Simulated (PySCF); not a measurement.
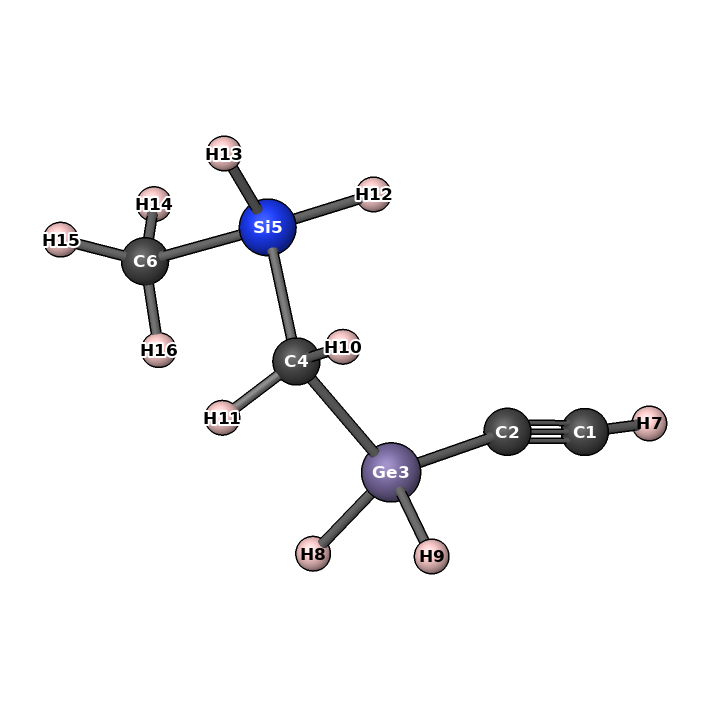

The questions are on isotropic NMR shieldings of the C atoms. Geometry: a frame of a GFN2-xTB molecular-dynamics simulation, not a minimum. Level of theory: GIAO PBE0/pcSseg-1 NMR shielding, non-relativistic, gas phase (PySCF 2.14.0).

Q: Which C atom is the most shielded (lowest chemical shift)?

A: C6 (195.2 ppm).

Q: Which C atom is the least shielded (highest chemical shift)?

A: C1 (79.9 ppm).

Q: How wide is the range of C shifts?

A: 115.3 ppm.

List the isotropic NMR shieldings of the C atoms.

```csv
atom,σ (ppm)
C1,79.9
C2,99.8
C4,189.3
C6,195.2
```

Run time: the PBE0/pcSseg-1 NMR shielding run behind this (16 atoms in its input) took 71 s (wall time) on one thread (processor not recorded).
